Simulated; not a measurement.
# Geometry relaxation of Gd8YZn7 (part 1 of 3)

- system: Gd8YZn7 (defect cell, 16 atoms in the cell)
- method: DFT PBEsol, scalar-relativistic, plane waves, PAW, spin-polarised

It belongs to a series of runs on one base structure; here: Y_Zn, charge +0, atoms relaxed at the host's cell. Figures and captions count atoms from 1; the log counts them from 0 in places.

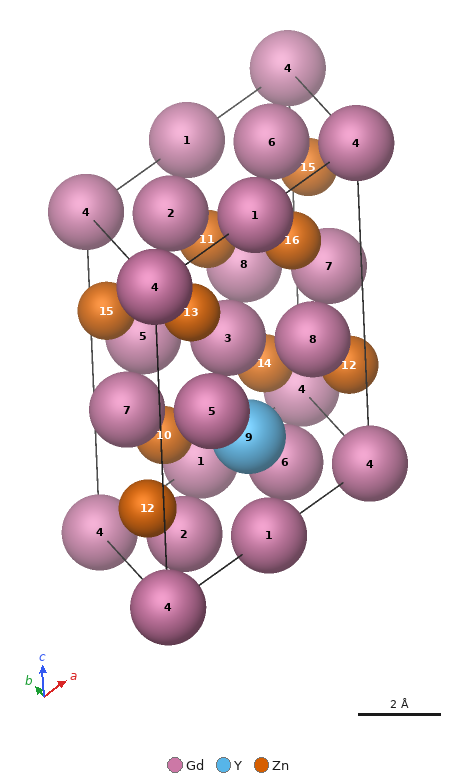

Fig. 1: The input geometry (spheres-only view of the cell of the calculation, seen slightly off an axis; atoms are numbered from 1 in the order of the input). An atom can appear more than once, as a periodic image.

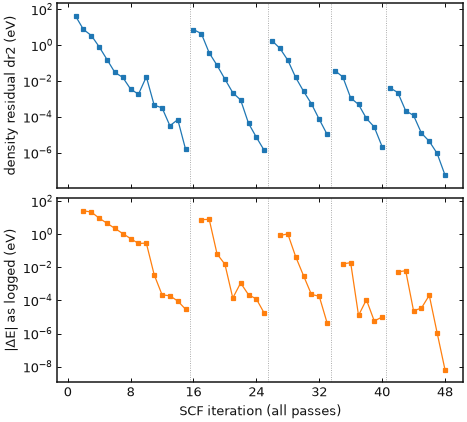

Fig. 2: Convergence of the self-consistent field: density residual dr2 and size of the energy change against the SCF iteration. The dotted lines part the SCF passes of the relaxation: geometry steps, rejected trials and re-solves on a re-selected basis. The 5 passes take 7 to 15 iterations each, 48 in all.

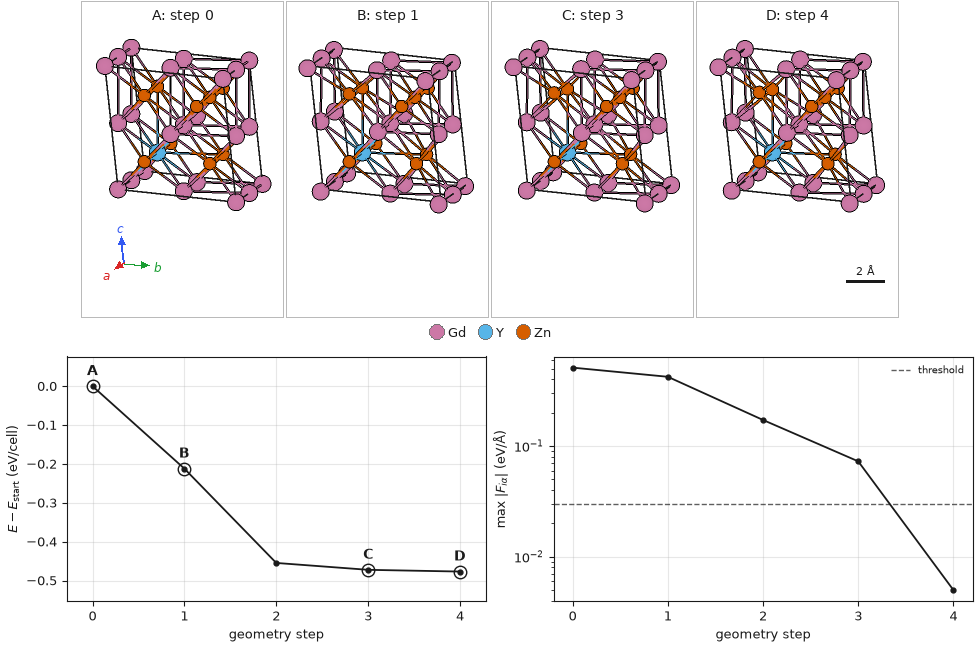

Fig. 3: Frames of the relaxation (ball-and-stick view of the cell of the calculation, seen slightly off an axis) above the curves, on which the letters mark them (the first geometry is step 0 here and step 1 in the log).

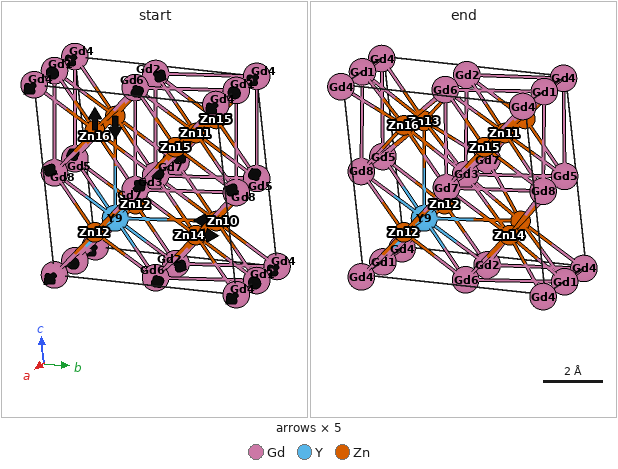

Fig. 4: Before (left) and after (right) the relaxation, at one scale (ball-and-stick view of the cell of the calculation, seen slightly off an axis). The black arrows give the displacements, magnified 5 times. After 4 geometry steps the energy has fallen by 0.477 eV per cell of the calculation. Largest force component: 0.51 eV/Å at the start, 0.005 eV/Å at the end. The largest moves, 0.17 Å, are those of Zn10, Zn13, Zn14 and Zn16. Largest moves by element: Zn 0.17 Å, Gd 0.13 Å. Y stays in place. The cell doesn't change. Among the contacts that change: Gd1–Gd4 3.538 → 3.337 Å, Y9–Zn10 3.538 → 3.373 Å, Gd1–Y9 3.064 → 3.188 Å, Gd1–Zn11 3.064 → 2.941 Å. (Atoms are counted from 1 in the order of the input.)

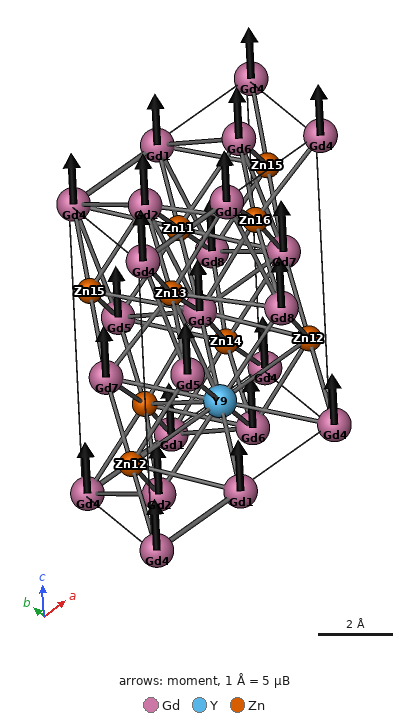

Fig. 5: Magnetic moments of the sites as black arrows (ball-and-stick view of the cell of the calculation, seen slightly off an axis; atoms are numbered from 1 in the order of the input); small moments hardly show. The run is collinear, so the axis drawn is arbitrary. Site moments: all 8 Gd atoms (7.09 μB); Y9 (0.29 μB). They are counted near the atoms and needn't add up to the moment of the cell.

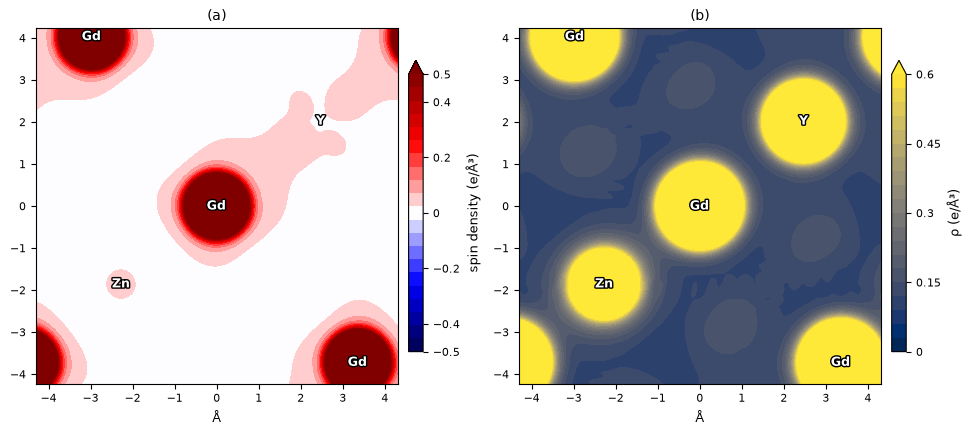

Fig. 6: (a) spin density; (b) valence electron density on the (110) plane of the calculation cell. Gd–Zn (2.94 Å): ρ is about 0.2 e/Å³ halfway. Gd–Y (3.19 Å): ρ at the midpoint is about 0.14 e/Å³. Away from the nuclei the density in this plane falls to 0.1 e/Å³ at its lowest. The cell of the calculation (16 atoms) carries 59.8 μB net. Core electrons are frozen (PAW), so the fields are smoothed inside the atomic spheres.

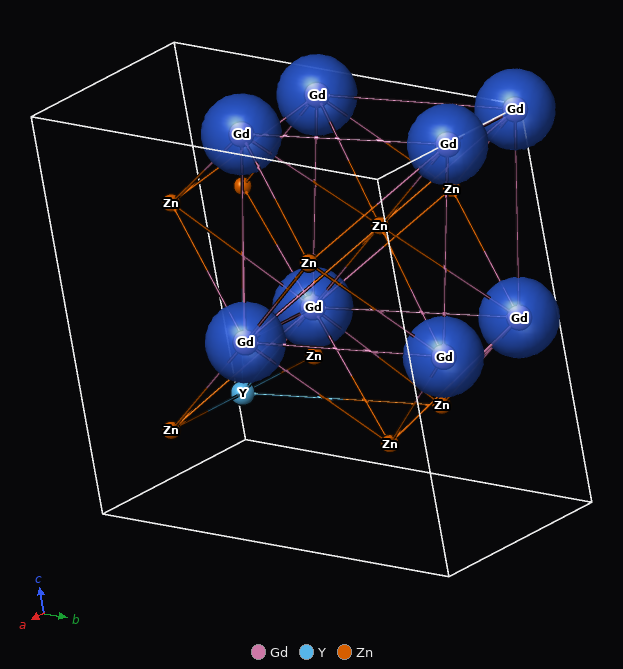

Fig. 7: Isosurface of the spin density (up minus down) at +1.5 e/Å³ (blue), seen slightly off an axis. Sticks mark near contacts. The outline is the calculation cell. The cell of the calculation (16 atoms) carries 59.8 μB net.

The input and output of the run follow.

### Input
```yaml
crystal:
  lattice:
    - [-7.0766325632, 0.0, 0.0]
    - [-3.5383162816, 7.0766325632, 0.0]
    - [-3.5383162816, 0.0, -7.0766325632]
  atoms:
    - { symbol: Gd, position: [0.5, 0.0, 0.0], spin: 7.83 }
    - { symbol: Gd, position: [0.25, 0.5, 0.0], spin: 7.83 }
    - { symbol: Gd, position: [0.5, 0.5, 0.5], spin: 7.83 }
    - { symbol: Gd, position: [1.0, 0.0, 0.0], spin: 7.83 }
    - { symbol: Gd, position: [0.25, 0.0, 0.5], spin: 7.83 }
    - { symbol: Gd, position: [0.75, 0.5, 0.0], spin: 7.83 }
    - { symbol: Gd, position: [0.0, 0.5, 0.5], spin: 7.83 }
    - { symbol: Gd, position: [0.75, 0.0, 0.5], spin: 7.83 }
    - { symbol: "Y", position: [0.5, 0.25, 0.25] }
    - { symbol: Zn, position: [0.25, 0.75, 0.25] }
    - { symbol: Zn, position: [0.5, 0.75, 0.75] }
    - { symbol: Zn, position: [0.0, 0.25, 0.25] }
    - { symbol: Zn, position: [0.25, 0.25, 0.75] }
    - { symbol: Zn, position: [0.75, 0.75, 0.25] }
    - { symbol: Zn, position: [0.0, 0.75, 0.75] }
    - { symbol: Zn, position: [0.75, 0.25, 0.75] }
basis:
  ecutwfc: 420
  xc_grid: 2
kpoints:
  mp_grid: { grid: [4, 4, 4], shift: [0.0, 0.0, 0.0] }
hamiltonian:
  xc: pbesol
scf:
  occupations: { method: gaussian, width: 0.05 }
  lower_state_search: "off"
output:
  forces: true
  stress: false
  eigenvalues: true
  populations: true
  write_density: true
  write_potential: true
  elf: true
  volumetric_format: npy
magnetization:
  spin_polarized: true
relax:
  adjacent_minimum: "off"
  f_tol: 0.03
  max_steps: 40
```

Command:
```bash
dft run input.yaml --threads 8 --pin off --max-ram 14336MiB --backend cpu --events-out ev --progress --plain --runs-dir out
```

### What the program printed
```
Gd: projections on atomic orbitals take those of the free atom [Kr 4d10] 4f7 5s2 5p6 5d1 6s2, of charge +0.00 (hamiltonian.pseudopotentials.projection_atoms); the dataset's partial waves leave at most 2.5e-4 of an orbital's norm unspanned inside its sphere
Engine: dft, aarch64-unknown-linux-gnu
Pseudopotentials: kind: paw
Pseudopotential: Gd, paw, valence charge 18, recommended cutoff 420 eV (normal), Gd.paw
Pseudopotential: Y, paw, valence charge 11, recommended cutoff 420 eV (normal), Y.paw
Pseudopotential: Zn, paw, valence charge 12, recommended cutoff 420 eV (normal), Zn.paw
Functional definition: PBEsol
  exchange = pbesol_x
  correlation = pbesol_c
Crystal: 16 atoms, lattice volume = 354.389 Å³
Basis set: ecut = 420 eV, 6919 PW (Γ), exchange–correlation on 96×108×108 points (8 copies of the dense FFT grid, shifted against one another)
Bands: 181, of which v1, the nominal top of the filled ones, is band 120 counted from 1 (119 counted from 0)
Symmetry: 16 space group operations
Space group: I4/mmm (ITA 139), of the structure as read, at distance tolerance 7.1e-5 Å
Magnetic group: BNS 139.531 (UNI 1191), of the structure as read, at distance tolerance 7.1e-5 Å
k-points: 13 of 64
Non-local potential: Gd, projectors of the file, l = 0: 3, l = 1: 2, l = 2: 2, l = 3: 3
Non-local potential: Y, projectors of the file, l = 0: 3, l = 1: 2, l = 2: 2, l = 3: 1
Non-local potential: Zn, projectors of the file, l = 0: 2, l = 1: 2, l = 2: 3, l = 3: 1
PAW form: soft (Blöchl's): semilocal exchange-correlation on the pseudo side does not see the compensation charge
PAW frozen core: Gd, regenerated for the run's functional, and the local potential with it (the file was generated under x = pbe(κ = 0.804, μ = 0.2195149727645171), c = pbe(β = 0.06672455060314922))
PAW frozen core: Y, regenerated for the run's functional, and the local potential with it (the file was generated under x = pbe(κ = 0.804, μ = 0.2195149727645171), c = pbe(β = 0.06672455060314922))
PAW frozen core: Zn, regenerated for the run's functional, and the local potential with it (the file was generated under x = pbe(κ = 0.804, μ = 0.2195149727645171), c = pbe(β = 0.06672455060314922))
PAW one-centre angular grid: Gd, 590 points (default); XC on 64 Gauss nodes
PAW one-centre angular grid: Y, 590 points (default); XC on 64 Gauss nodes
PAW one-centre angular grid: Zn, 590 points (default); XC on 64 Gauss nodes
Initial density: superposition of atomic densities (chi_scale 0.1, normalization cell)
Starting moments: Σ|m| = 62.64 μB on 8 of 16 sites
Initial wavefunctions: pseudopotential atomic-orbital guess
Functional: x = pbesol(κ = 0.804, μ = 0.12345679012345678), c = pbesol(β = 0.046)
SCF iter   1: F=—  HF=-100574.095695 eV  |F-HF|=—  |Δ(HF+E_count)|=         —  Δρ=2.34e-1 (↑1.78e-1 ↓2.34e-1)  dr2=4.20e1  dr2_m=1.34e2  M=64.684 μB ∫|m|=64.715 μB  β_m=1.00  ethr=3.10e-3  ⟨swp⟩=6.0  Hψ=18372  notcnv=0  defer=19
preconditioner: auto → Kerker (q_TF=auto, 2.555 Å⁻¹)  [metal: Δε(μ)=0.018 eV  Ē_g=9.965 eV  σ=0.050 eV  W_gap=0.20  n_scr=98 (ndim 8)  ℏωp=29.3 eV  f_vac=0.000  D(μ)=13.46/eV (n_scr^D=98)]
spin=Collinear: Kerker preconditioning applied to the charge; magnetization (m = ρ↑ − ρ↓) channel mixes plain (no charge-response kernel on spin).
SCF iter   2: F=—  HF=-100547.784973 eV  |F-HF|=—  |Δ(HF+E_count)|=    2.63e1  Δρ=1.84e-2 (↑1.51e-2 ↓1.84e-2)  dr2=7.61e0  dr2_m=4.33e-1  M=60.420 μB ∫|m|=60.481 μB  β_m=0.30  ethr=3.10e-3  ⟨swp⟩=2.8  Hψ=10370  notcnv=0  defer=626
SCF iter   3: F=—  HF=-100569.957465 eV  |F-HF|=—  |Δ(HF+E_count)|=    2.22e1  Δρ=2.39e-2 (↑8.44e-3 ↓2.39e-2)  dr2=3.50e0  dr2_m=4.39e-1  M=61.849 μB ∫|m|=61.899 μB  β_m=0.30  ethr=3.10e-3  ⟨swp⟩=2.5  Hψ=8298  notcnv=0  defer=652
SCF iter   4: F=—  HF=-100579.385706 eV  |F-HF|=—  |Δ(HF+E_count)|=    9.43e0  Δρ=1.31e-2 (↑6.12e-3 ↓1.31e-2)  dr2=8.21e-1  dr2_m=1.85e-1  M=61.430 μB ∫|m|=61.485 μB  β_m=0.30  ethr=1.46e-3  ⟨swp⟩=2.0  Hψ=7347  notcnv=0  defer=661
SCF iter   5: F=—  HF=-100584.022992 eV  |F-HF|=—  |Δ(HF+E_count)|=    4.64e0  Δρ=7.07e-3 (↑7.07e-3 ↓5.62e-3)  dr2=1.59e-1  dr2_m=1.10e-1  M=60.877 μB ∫|m|=60.944 μB  β_m=0.30  ethr=3.44e-4  ⟨swp⟩=3.0  Hψ=11080  notcnv=0  defer=652
SCF iter   6: F=—  HF=-100586.297162 eV  |F-HF|=—  |Δ(HF+E_count)|=    2.27e0  Δρ=5.76e-3 (↑5.76e-3 ↓3.74e-3)  dr2=3.03e-2  dr2_m=6.56e-2  M=60.776 μB ∫|m|=60.847 μB  β_m=0.30  ethr=6.67e-5  ⟨swp⟩=2.5  Hψ=8755  notcnv=0  defer=652
SCF iter   7: F=—  HF=-100587.402173 eV  |F-HF|=—  |Δ(HF+E_count)|=    1.11e0  Δρ=4.37e-3 (↑4.37e-3 ↓2.85e-3)  dr2=1.62e-2  dr2_m=3.81e-2  M=60.691 μB ∫|m|=60.768 μB  β_m=0.30  ethr=1.27e-5  ⟨swp⟩=2.5  Hψ=8256  notcnv=0  defer=652
SCF iter   8: F=—  HF=-100587.950521 eV  |F-HF|=—  |Δ(HF+E_count)|=   5.48e-1  Δρ=3.01e-3 (↑2.21e-3 ↓3.01e-3)  dr2=3.59e-3  dr2_m=2.13e-2  M=60.658 μB ∫|m|=60.741 μB  β_m=0.30  ethr=6.79e-6  ⟨swp⟩=2.5  Hψ=9170  notcnv=0  defer=652
Mixer restart at iter 8: flushing history
spin-set hold released at iteration 8 (site moments contracting): the magnetisation degrees of freedom join the quasi-Newton model from the next iteration; the mixer history was flushed
SCF iter   9: F=—  HF=-100588.228961 eV  |F-HF|=—  |Δ(HF+E_count)|=   2.78e-1  Δρ=2.24e-3 (↑1.71e-3 ↓2.24e-3)  dr2=1.85e-3  dr2_m=1.22e-2  M=60.581 μB ∫|m|=60.671 μB  β_m=0.65  ethr=1.50e-6  ⟨swp⟩=2.0  Hψ=8324  notcnv=0  defer=652
SCF iter  10: F=—  HF=-100588.522984 eV  |F-HF|=—  |Δ(HF+E_count)|=   2.94e-1  Δρ=1.54e-3 (↑7.83e-4 ↓1.54e-3)  dr2=1.74e-2  dr2_m=8.08e-4  M=60.447 μB ∫|m|=60.564 μB  β_m=0.56  ethr=7.74e-7  ⟨swp⟩=2.5  Hψ=8886  notcnv=0  defer=652
SCF iter  11: F=—  HF=-100588.519414 eV  |F-HF|=—  |Δ(HF+E_count)|=   3.57e-3  Δρ=3.28e-4 (↑2.59e-4 ↓3.28e-4)  dr2=4.53e-4  dr2_m=2.20e-4  M=60.350 μB ∫|m|=60.471 μB  β_m=0.71  ethr=7.74e-7  ⟨swp⟩=2.4  Hψ=8560  notcnv=0  defer=649
SCF iter  12: F=—  HF=-100588.519634 eV  |F-HF|=—  |Δ(HF+E_count)|=   2.20e-4  Δρ=1.81e-4 (↑1.81e-4 ↓1.79e-4)  dr2=3.24e-4  dr2_m=6.14e-5  M=60.319 μB ∫|m|=60.446 μB  β_m=0.83  ethr=1.90e-7  ⟨swp⟩=2.0  Hψ=7541  notcnv=0  defer=649
SCF iter  13: F=—  HF=-100588.519825 eV  |F-HF|=—  |Δ(HF+E_count)|=   1.91e-4  Δρ=1.01e-4 (↑7.69e-5 ↓1.01e-4)  dr2=3.23e-5  dr2_m=1.89e-5  M=60.281 μB ∫|m|=60.412 μB  β_m=0.91  ethr=1.35e-7  ⟨swp⟩=2.0  Hψ=6732  notcnv=0  defer=651
SCF iter  14: F=—  HF=-100588.519918 eV  |F-HF|=—  |Δ(HF+E_count)|=   9.21e-5  Δρ=9.83e-5 (↑9.83e-5 ↓9.61e-5)  dr2=7.11e-5  dr2_m=3.92e-6  M=60.263 μB ∫|m|=60.396 μB  β_m=0.91  ethr=9.41e-9  ⟨swp⟩=20.5  Hψ=50033  notcnv=0
SCF iter  15: F=-100588.519887 eV  HF=-100588.519888 eV  |F-HF|=1.64e-6  |Δ(HF+E_count)|=   2.93e-5  Δρ=1.38e-5 (↑1.38e-5 ↓1.37e-5)  dr2=1.53e-6  dr2_m=3.83e-7  M=60.257 μB ∫|m|=60.391 μB  ethr=9.41e-9  ⟨swp⟩=10.9  Hψ=37366  notcnv=0
SCF 1 converged in 15 iterations: F = -100588.519887 eV  dr2 = 1.53e-6
  greatest PAW one-centre occupation: 0.999 electrons in one spin orbital (limit 2), on the Gd atom at site 7 (counted from 0), in its partial waves of l = 0
```

Run time: the PBEsol relaxation behind this (16 atoms in its input) needed 1.9 min of wall time on 8 threads of Arm Neoverse V2, with a peak memory of 3.2 GiB. The machine was shared, and the program was a development build.
